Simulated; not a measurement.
Geometry relaxation, with input and output: Na2ZnSe2 (part 1 of 2)

- system: Na2ZnSe2 (I4/mmm, 5 atoms in the cell)
- method: DFT, r2SCAN+rVV10, plane waves, PAW, no spin polarisation

The structure was built on a prototype by a generator; it need not be a known phase. The geometry comes from this level: PBEsol.

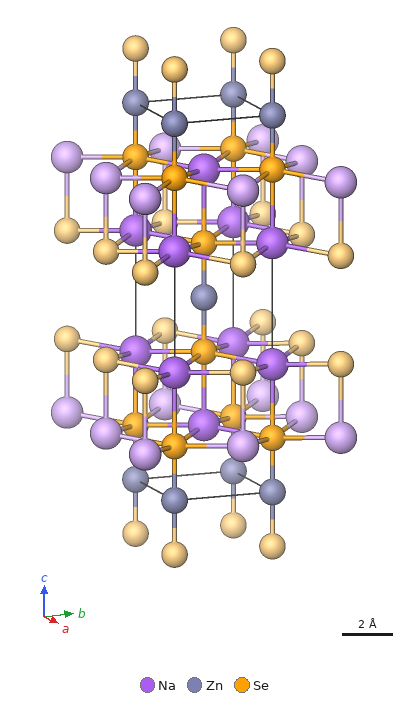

*The structure as given in the input (ball-and-stick view of the cell 2 times as large as that of the calculation, set on its symmetry axes, seen slightly off an axis; neighbours outside the cell are drawn fainter).*

## The input
```yaml
crystal:
  lattice:
    - [-2.1122991066, 2.1122991066, 7.7327715947]
    - [2.1122991066, -2.1122991066, 7.7327715947]
    - [2.1122991066, 2.1122991066, -7.7327715947]
  atoms:
    - { symbol: Na, position: [0.6610768678, 0.6610768678, 0.0] }
    - { symbol: Na, position: [0.3389231322, 0.3389231322, 0.0] }
    - { symbol: Zn, position: [0.0, 0.0, 0.0] }
    - { symbol: Se, position: [0.1438460627, 0.1438460627, 0.0] }
    - { symbol: Se, position: [0.8561539373, 0.8561539373, 0.0] }
kpoints:
  mp_grid: { grid: [8, 8, 8] }
hamiltonian:
  xc: r2scan
  dispersion: rvv10
scf:
  occupations: { method: fermi_dirac, width: 0.03 }
relax:
  f_tol: 0.01
  cell: {}
  max_steps: 120
output:
  write_density: true
  write_potential: true
  elf: true
  volumetric_format: npy
```

Run on 2 threads of Intel Xeon @ 2.50GHz (Skylake/Cascade Lake), 32 GiB of memory available, shared host.

Command:
```bash
dft run input.yaml --threads 2 --pin off --max-ram 2211MiB --backend cpu --events-out ev --progress --plain --runs-dir out
```

## The program's output
```
basis.fft_grid_basis auto: the FFT boxes are laid along the combinations [[1, -1, 0], [0, 1, 0], [1, 0, 1]] of the cell's own vectors, 5.974, 8.290 and 4.225 Å long. The dense box has 50×72×36 points. Along the cell's own vectors, as sized, it would have 72×72×72, 2.88 times as many. Of the 16 symmetry operations that the crystal satisfies within crystal.symmetry.tolerance (time reversal apart; of a slab, those that keep its plane) the dense box along the cell's own vectors carries 16, and the one as laid loses 14 of those. basis.fft_grid_basis: typed keeps the cell's own vectors: state it where this run's energies or levels are differenced outside the engine with another run's, or held beside a run that keeps those vectors. Those combinations have planes normal to reciprocal vector 3, as the cell's own vectors have. Each planar average written beside output.write_density, output.write_potential has a row for each plane of the box: 36. The volumetric files lie along those combinations, not along the cell's own vectors: a cube or XSF file states them, and fields.json those of NumPy files.
Engine: dft, x86_64-unknown-linux-gnu
Pseudopotentials: kind: paw
Pseudopotential: Na, paw, valence charge 9, recommended cutoff 500 eV (meta_gga), Na.paw
Pseudopotential: Zn, paw, valence charge 12, recommended cutoff 500 eV (meta_gga), Zn.paw
Pseudopotential: Se, paw, valence charge 16, recommended cutoff 500 eV (meta_gga), Se.paw
Functional definition: r2SCAN+rVV10
  parameter k0 = 0.174
  parameter k1 = 0.065
  parameter a1 = 4.9479
  exchange = r2scan_x(k0 = k0, k1 = k1, a1 = a1)
  correlation = r2scan_c + rvv10(11.95, 0.0093)
Crystal: 5 atoms, lattice volume = 138.009 Å³
Basis set: ecut = 500 eV, 3517 PW (Γ), FFT grids on a1−a2, a2, a1+a3, exchange–correlation on 200×288×144 points (64 copies of the dense FFT grid, shifted against one another)
Bands: 38, of which v1, the nominal top of the filled ones, is band 31 counted from 1 (30 counted from 0)
Symmetry: 16 space group operations
Space group: I4/mmm (ITA 139), of the structure as read, at distance tolerance 5.2e-5 Å
k-points: 59 of 512
Non-local potential: Na, projectors of the file, l = 0: 3, l = 1: 2, l = 2: 1
Non-local potential: Zn, projectors of the file, l = 0: 2, l = 1: 2, l = 2: 3, l = 3: 1
Non-local potential: Se, projectors of the file, l = 0: 2, l = 1: 2, l = 2: 3, l = 3: 1
PAW form: soft (Blöchl's): semilocal exchange-correlation on the pseudo side does not see the compensation charge
rVV10 density: all electrons in the spheres
PAW frozen core: Na, regenerated for the run's functional (the file was generated under x = pbe(κ = 0.804, μ = 0.2195149727645171), c = pbe(β = 0.06672455060314922))
PAW frozen core: Zn, regenerated for the run's functional (the file was generated under x = pbe(κ = 0.804, μ = 0.2195149727645171), c = pbe(β = 0.06672455060314922))
PAW frozen core: Se, regenerated for the run's functional (the file was generated under x = pbe(κ = 0.804, μ = 0.2195149727645171), c = pbe(β = 0.06672455060314922))
PAW one-centre angular grid: Na, 302 points (default); XC on 339 of its mesh's 2595 points in the sphere
PAW one-centre angular grid: Zn, 590 points (default); XC on 261 of its mesh's 2673 points in the sphere
PAW one-centre angular grid: Se, 590 points (default); XC on 160 Gauss nodes
Initial density: superposition of atomic densities (neutral atoms: chi_scale 0, normalization atom), corrected by the library's trained network
Initial wavefunctions: pseudopotential atomic-orbital guess
Functional: x = r2scan, c = r2scan + rvv10(b = 11.95, C = 0.0093); τ floored in thin density (d = 2e-4 eV/Å³)
SCF iter   1: F=—  HF=-17259.270075 eV  |F-HF|=—  |Δ(HF+E_count)|=         —  Δρ=8.80e-3  dr2=5.57e-2  dr2_τ=1.06e-2  ethr=1.77e-3  ⟨swp⟩=6.3  Hψ=8953  notcnv=0  defer=2
preconditioner: auto → Resta (q_TF=auto, 2.388 Å⁻¹)  ε∞=3.1  [insulator: Δε(μ)=1.809 eV  Ē_g=11.105 eV  σ=0.030 eV  W_gap=1.00  n_scr=32 (ndim 8)  ℏωp=16.1 eV  f_vac=0.167  D(μ)=0.00/eV (n_scr^D=0)  ε∞_Penn≈3.1]
SCF iter   2: F=—  HF=-17259.282874 eV  |F-HF|=—  |Δ(HF+E_count)|=   1.28e-2  Δρ=1.73e-3  dr2=3.83e-3  dr2_τ=6.39e-4  ethr=8.98e-5  ⟨swp⟩=2.8  Hψ=4503  notcnv=0  defer=102
SCF iter   3: F=—  HF=-17259.282580 eV  |F-HF|=—  |Δ(HF+E_count)|=   2.94e-4  Δρ=1.80e-3  dr2=2.22e-3  dr2_τ=1.05e-4  ethr=6.18e-6  ⟨swp⟩=2.0  Hψ=4015  notcnv=0  defer=102
SCF iter   4: F=—  HF=-17259.282578 eV  |F-HF|=—  |Δ(HF+E_count)|=   1.57e-6  Δρ=4.12e-4  dr2=1.93e-4  dr2_τ=8.72e-6  ethr=3.58e-6  ⟨swp⟩=2.0  Hψ=2881  notcnv=0  defer=102
SCF iter   5: F=—  HF=-17259.282636 eV  |F-HF|=—  |Δ(HF+E_count)|=   5.77e-5  Δρ=9.00e-5  dr2=1.76e-5  dr2_τ=7.66e-7  ethr=3.11e-7  ⟨swp⟩=2.0  Hψ=2542  notcnv=0  defer=102
SCF iter   6: F=—  HF=-17259.282614 eV  |F-HF|=—  |Δ(HF+E_count)|=   2.16e-5  Δρ=4.50e-5  dr2=3.85e-6  dr2_τ=4.68e-8  ethr=2.84e-8  ⟨swp⟩=2.0  Hψ=3851  notcnv=0  defer=102
SCF iter   7: F=—  HF=-17259.282616 eV  |F-HF|=—  |Δ(HF+E_count)|=   1.86e-6  Δρ=9.52e-6  dr2=1.17e-7  dr2_τ=2.53e-9  ethr=6.21e-9  ⟨swp⟩=2.0  Hψ=2902  notcnv=0  defer=102
SCF iter   8: F=-17259.282616 eV  HF=-17259.282616 eV  |F-HF|=9.72e-9  |Δ(HF+E_count)|=   7.33e-8  Δρ=3.94e-6  dr2=2.01e-8  dr2_τ=7.96e-10  ethr=1.61e-10  ⟨swp⟩=7.0  Hψ=13230  notcnv=0
SCF 1 converged in 8 iterations: F = -17259.282616 eV  dr2 = 2.01e-8
  greatest PAW one-centre occupation: 1.000 electrons in one spin orbital (limit 2), on the Na atom at site 1 (counted from 0), in its partial waves of l = 0
relax step   1: F+E_penalty+E_count = -17259.28261644 eV  Δ(F+E_penalty+E_count) = +0.000e0 eV  max|allowed force component| = 3.758e-2 eV/Å  Δτ_max = 0.0000 Å  P = -0.223 GPa  Ω = 138.009 Å³  (8 SCF iters, dr2 threshold 1.00e-7 eV, accepted)
Crystal: 5 atoms, lattice volume = 137.438 Å³
Basis set: ecut = 500 eV, 3501 PW (Γ), FFT grids on a1−a2, a2, a1+a3, exchange–correlation on 200×288×144 points (64 copies of the dense FFT grid, shifted against one another)
rVV10 density: all electrons in the spheres
Initial density: handed on by an earlier stage of this run
Initial wavefunctions: those handed on with the density
iter 1 solved again at ethr=6.64e-6 eV; its pass at ethr=3.10e-3 eV (dr2=4.11e-3 eV) is discarded
SCF iter   1: F=—  HF=-17259.260047 eV  |F-HF|=—  |Δ(HF+E_count)|=         —  Δρ=1.62e-3  dr2=4.14e-3  dr2_τ=1.45e-2  ethr=6.64e-6  ⟨swp⟩=1.7  Hψ=8352  notcnv=0
preconditioner: auto → Resta (q_TF=auto, 2.389 Å⁻¹)  ε∞=3.2  [insulator: Δε(μ)=1.801 eV  Ē_g=11.005 eV  σ=0.030 eV  W_gap=1.00  n_scr=32 (ndim 8)  ℏωp=16.2 eV  f_vac=0.165  D(μ)=0.00/eV (n_scr^D=0)  ε∞_Penn≈3.2]
SCF iter   2: F=—  HF=-17259.284442 eV  |F-HF|=—  |Δ(HF+E_count)|=   2.44e-2  Δρ=9.56e-4  dr2=1.05e-3  dr2_τ=7.30e-5  ethr=6.64e-6  ⟨swp⟩=2.8  Hψ=4545  notcnv=0
SCF iter   3: F=—  HF=-17259.284061 eV  |F-HF|=—  |Δ(HF+E_count)|=   3.81e-4  Δρ=2.34e-4  dr2=4.33e-5  dr2_τ=3.91e-6  ethr=1.70e-6  ⟨swp⟩=2.0  Hψ=3628  notcnv=0
SCF iter   4: F=—  HF=-17259.284044 eV  |F-HF|=—  |Δ(HF+E_count)|=   1.71e-5  Δρ=1.28e-4  dr2=1.94e-5  dr2_τ=4.71e-7  ethr=6.98e-8  ⟨swp⟩=2.0  Hψ=3953  notcnv=0
SCF iter   5: F=—  HF=-17259.284039 eV  |F-HF|=—  |Δ(HF+E_count)|=   4.70e-6  Δρ=3.30e-5  dr2=1.60e-6  dr2_τ=4.70e-8  ethr=3.13e-8  ⟨swp⟩=2.0  Hψ=2891  notcnv=0
SCF iter   6: F=—  HF=-17259.284039 eV  |F-HF|=—  |Δ(HF+E_count)|=   5.00e-8  Δρ=1.48e-5  dr2=3.18e-7  dr2_τ=9.45e-9  ethr=4.71e-10  ⟨swp⟩=8.2  Hψ=17428  notcnv=0
SCF iter   7: F=-17259.284039 eV  HF=-17259.284039 eV  |F-HF|=1.65e-8  |Δ(HF+E_count)|=   6.62e-8  Δρ=4.26e-6  dr2=2.86e-8  dr2_τ=3.46e-9  ethr=4.71e-10  ⟨swp⟩=7.8  Hψ=13635  notcnv=0
SCF 2 converged in 7 iterations: F = -17259.284039 eV  dr2 = 2.86e-8
  Residual-converged pass: ⟨swp⟩=1.0  Hψ=2478  notcnv=0  max |occ|·‖R‖ = 7.0e-9 eV (tolerance 1.0e-8 eV)  dr2=2.86e-8  dr2_τ=3.46e-9  dr2_onsite=3.99e-9  max |Δocc| = 3.2e-23
relax step   2: F+E_penalty+E_count = -17259.28403925 eV  Δ(F+E_penalty+E_count) = -1.423e-3 eV  max|allowed force component| = 9.926e-3 eV/Å  Δτ_max = 0.0205 Å  P = -0.083 GPa  Ω = 137.438 Å³  energy of the carried Pulay correction = +4.628e-5 eV  (7 SCF iters, dr2 threshold 2.92e-7 eV, accepted)
Crystal: 5 atoms, lattice volume = 136.917 Å³
Basis set: ecut = 500 eV, 3469 PW (Γ), FFT grids on a1−a2, a2, a1+a3, exchange–correlation on 200×288×144 points (64 copies of the dense FFT grid, shifted against one another)
rVV10 density: all electrons in the spheres
iter 1 solved again at ethr=4.17e-7 eV; its pass at ethr=3.10e-3 eV (dr2=2.58e-4 eV) is discarded
SCF iter   1: F=—  HF=-17259.282553 eV  |F-HF|=—  |Δ(HF+E_count)|=         —  Δρ=4.70e-4  dr2=2.68e-4  dr2_τ=1.02e-3  ethr=4.17e-7  ⟨swp⟩=2.0  Hψ=10263  notcnv=0
preconditioner: auto → Resta (q_TF=auto, 2.391 Å⁻¹)  ε∞=3.2  [insulator: Δε(μ)=1.796 eV  Ē_g=11.022 eV  σ=0.030 eV  W_gap=1.00  n_scr=32 (ndim 8)  ℏωp=16.2 eV  f_vac=0.165  D(μ)=0.00/eV (n_scr^D=0)  ε∞_Penn≈3.2]
SCF iter   2: F=—  HF=-17259.284395 eV  |F-HF|=—  |Δ(HF+E_count)|=   1.84e-3  Δρ=2.88e-4  dr2=1.31e-4  dr2_τ=5.02e-6  ethr=4.17e-7  ⟨swp⟩=2.0  Hψ=4469  notcnv=0
SCF iter   3: F=—  HF=-17259.284373 eV  |F-HF|=—  |Δ(HF+E_count)|=   2.15e-5  Δρ=1.40e-4  dr2=8.41e-5  dr2_τ=1.57e-6  ethr=2.12e-7  ⟨swp⟩=2.0  Hψ=3363  notcnv=0
SCF iter   4: F=—  HF=-17259.284366 eV  |F-HF|=—  |Δ(HF+E_count)|=   7.16e-6  Δρ=6.97e-5  dr2=1.62e-5  dr2_τ=3.28e-7  ethr=1.36e-7  ⟨swp⟩=1.9  Hψ=2396  notcnv=0
SCF iter   5: F=—  HF=-17259.284334 eV  |F-HF|=—  |Δ(HF+E_count)|=   3.18e-5  Δρ=1.93e-5  dr2=1.47e-6  dr2_τ=2.58e-8  ethr=2.61e-8  ⟨swp⟩=2.0  Hψ=2507  notcnv=0
SCF iter   6: F=—  HF=-17259.284334 eV  |F-HF|=—  |Δ(HF+E_count)|=   2.23e-7  Δρ=1.14e-5  dr2=1.15e-7  dr2_τ=2.43e-9  ethr=2.38e-9  ⟨swp⟩=2.0  Hψ=2891  notcnv=0
SCF iter   7: F=-17259.284334 eV  HF=-17259.284334 eV  |F-HF|=1.09e-10  |Δ(HF+E_count)|=   3.09e-8  Δρ=1.15e-6  dr2=2.42e-9  dr2_τ=1.45e-10  ethr=9.66e-11  ⟨swp⟩=7.7  Hψ=12565  notcnv=0
SCF 3 converged in 7 iterations: F = -17259.284334 eV  dr2 = 2.42e-9
relax step   3: F+E_penalty+E_count = -17259.28433422 eV  Δ(F+E_penalty+E_count) = -2.950e-4 eV  max|allowed force component| = 4.938e-3 eV/Å  Δτ_max = 0.0050 Å  P = -0.001 GPa  Ω = 136.917 Å³  energy of the carried Pulay correction = +8.866e-5 eV  (7 SCF iters, dr2 threshold 5.99e-8 eV, accepted)
rVV10 density: all electrons in the spheres
Initial wavefunctions: pseudopotential atomic-orbital guess (no wavefunctions were taken with the density)
iter 1 solved again at ethr=3.12e-7 eV; its pass at ethr=3.10e-3 eV (dr2=1.94e-4 eV) is discarded
SCF iter   1: F=—  HF=-17259.284279 eV  |F-HF|=—  |Δ(HF+E_count)|=         —  Δρ=1.44e-5  dr2=1.70e-8  dr2_τ=2.17e-8  ethr=3.12e-7  ⟨swp⟩=2.9  Hψ=14167  notcnv=0
eigensolver tolerance schedule: the retry pair's looser diagonalisation over-reported the residual by 11379.48 of it (diagonalisation noise at an unbounded share of the residual, at the tolerance the schedule requests for it); recorded, not acted on — ethr = c·dr2/N_el stays at c = 1.0e-1
preconditioner: auto → Resta (q_TF=auto, 2.391 Å⁻¹)  ε∞=3.2  [insulator: Δε(μ)=1.794 eV  Ē_g=11.021 eV  σ=0.030 eV  W_gap=1.00  n_scr=32 (ndim 8)  ℏωp=16.2 eV  f_vac=0.165  D(μ)=0.00/eV (n_scr^D=0)  ε∞_Penn≈3.2]
SCF iter   2: F=—  HF=-17259.284251 eV  |F-HF|=—  |Δ(HF+E_count)|=   2.83e-5  Δρ=8.57e-6  dr2=1.82e-8  dr2_τ=4.28e-8  ethr=2.75e-11  ⟨swp⟩=2.9  Hψ=4734  notcnv=0
SCF iter   3: F=—  HF=-17259.284251 eV  |F-HF|=—  |Δ(HF+E_count)|=   2.58e-7  Δρ=2.32e-6  dr2=1.07e-9  dr2_τ=4.11e-9  ethr=2.75e-11  ⟨swp⟩=2.0  Hψ=3009  notcnv=0
SCF iter   4: F=—  HF=-17259.284251 eV  |F-HF|=—  |Δ(HF+E_count)|=   2.71e-8  Δρ=2.57e-7  dr2=8.76e-11  dr2_τ=7.55e-12  ethr=1.73e-12  ⟨swp⟩=2.0  Hψ=3099  notcnv=0
SCF iter   5: F=-17259.284251 eV  HF=-17259.284251 eV  |F-HF|=1.46e-11  |Δ(HF+E_count)|=  6.55e-11  Δρ=1.38e-7  dr2=3.03e-11  dr2_τ=1.28e-12  ethr=1.00e-12  ⟨swp⟩=5.0  Hψ=9826  notcnv=0
SCF 4 converged in 5 iterations: F = -17259.284251 eV  dr2 = 3.03e-11
relax step   4: F+E_penalty+E_count = -17259.28425122 eV  Δ(F+E_penalty+E_count) = +8.299e-5 eV  max|allowed force component| = 4.934e-3 eV/Å  Δτ_max = 0.0000 Å  P = -0.002 GPa  Ω = 136.917 Å³  stress off target by 3.32e-2 GPa  SCF on the basis re-selected at this cell (its energy is not comparable with the rows above)  (5 SCF iters)
```

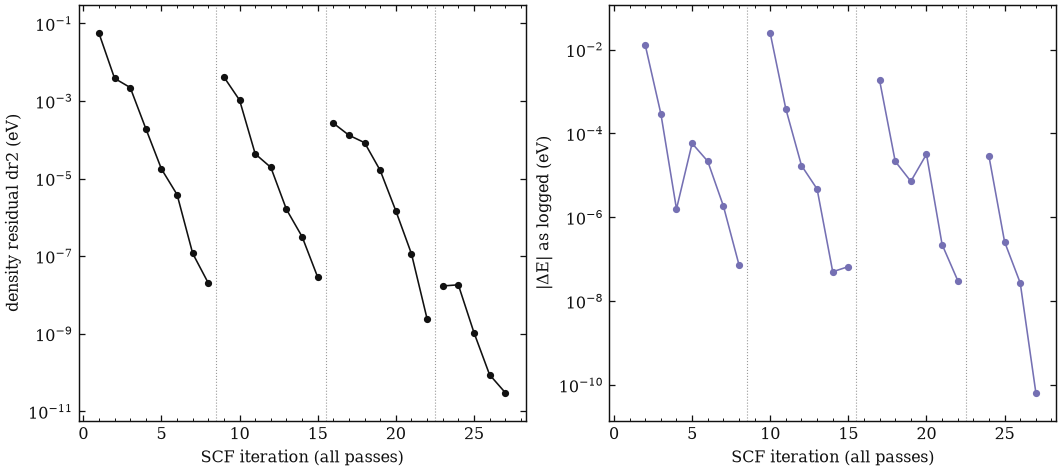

*Convergence of the self-consistent field: density residual dr2 and size of the energy change against the SCF iteration. The dotted lines part the SCF passes of the relaxation: geometry steps, rejected trials and re-solves on a re-selected basis.*

The passes take 8, 7, 7 and 5 iterations.

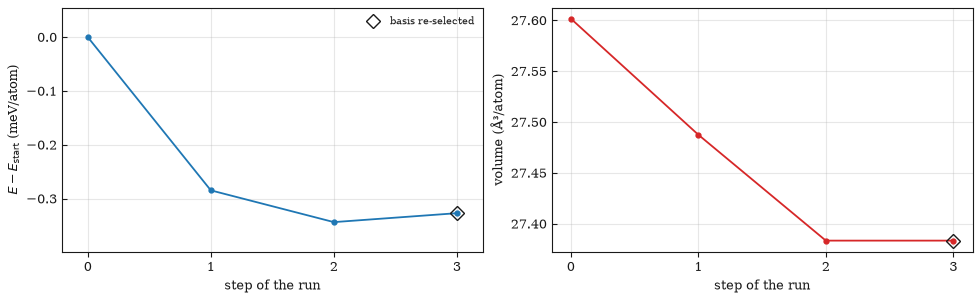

*Progress of the relaxation, step by step (the first geometry is step 0 here and step 1 in the log).*

Timing: the r2SCAN+rVV10 relaxation behind this (5 atoms in its input) took 2.6 min on 2 threads of Intel Xeon Platinum 8259CL (Skylake/Cascade Lake). The machine was shared, so the time is rough. The program was a development build.
